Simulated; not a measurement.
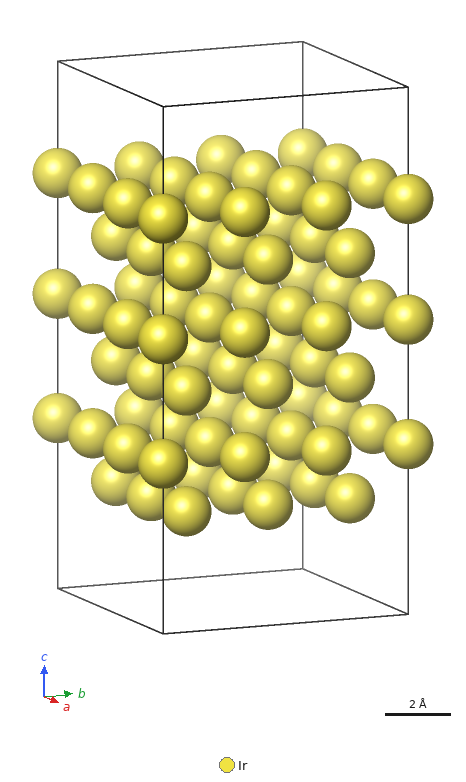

Fig. 1: The structure as given in the input (spheres-only view of the 3 × 3 repeat of the cell, with the vacuum cut short, seen slightly off an axis).

Ir: single-point calculation

Ir (slab, 6 atoms in the cell), set up with DFT, PBE, plane waves, PAW.

Input file:
```yaml
crystal:
  lattice:
    - [2.7369673168, 0.0, 0.0]
    - [0.0, 2.7369673168, 0.0]
    - [0.0, 0.0, 24.676640748]
  atoms:
    - { symbol: Ir, position: [0.5, 0.5, 0.3073226962] }
    - { symbol: Ir, position: [0.0, 0.0, 0.3815734246] }
    - { symbol: Ir, position: [0.5, 0.5, 0.4605206993] }
    - { symbol: Ir, position: [0.0, 0.0, 0.5394793007] }
    - { symbol: Ir, position: [0.5, 0.5, 0.6184265754] }
    - { symbol: Ir, position: [0.0, 0.0, 0.6926773039] }
basis:
  ecutwfc: 420
kpoints:
  mp_grid: { grid: [13, 13, 1] }
hamiltonian:
  xc: pbe
scf:
  occupations: { method: fermi_dirac, width: 0.3 }
  n_extra_bands: 0
  max_iter: 100
output:
  forces: true
  eigenvalues: true
efield:
  axis: 3
  dipole_correction: true
  ramp_width: 0.04
```

Run as:
```bash
dft run input.yaml --threads 2 --pin off --max-ram 5632MiB --backend cpu --events-out ev --progress --plain --runs-dir out
```

The program's output:
```
Error: inconsistent input (scf.n_extra_bands, scf.occupations.method): n_bands = 51 leaves no empty band above the 51 bands per channel that the deck's 102 electrons occupy, and the occupations search for the Fermi level (a smearing at a finite width, or tetrahedra): a level found among occupied bands alone can fill a metal as an insulator; raise scf.n_extra_bands until at least 52 bands are solved (omitted, it auto-derives to 68) (see scf.n_extra_bands in the input reference)
```

Outcome:

| quantity | value |
| --- | --- |
| outcome | refused by the program |
| hardware | 2 threads of Arm Neoverse V1, 24 GiB of memory available, shared host |

This input holds a deliberate fault: too few bands (`scf.n_extra_bands` and `scf.occupations`). Smearing needs empty bands above the Fermi level. The program refused the input: “inconsistent input (scf.n_extra_bands, scf.occupations.method): n_bands = 51 leaves no empty band above the 51 bands per channel that the deck's 102 electrons occupy, and the occupations search for the Fermi level (a smearing at a finite width, or tetrahedra): a level found among occupied bands alone can fill a metal as an insulator …”

Cost: the run behind this (6 atoms in its input) lasted 0.05 s of wall time on 2 threads of Arm Neoverse V1. The machine was shared, and the program was a development build.
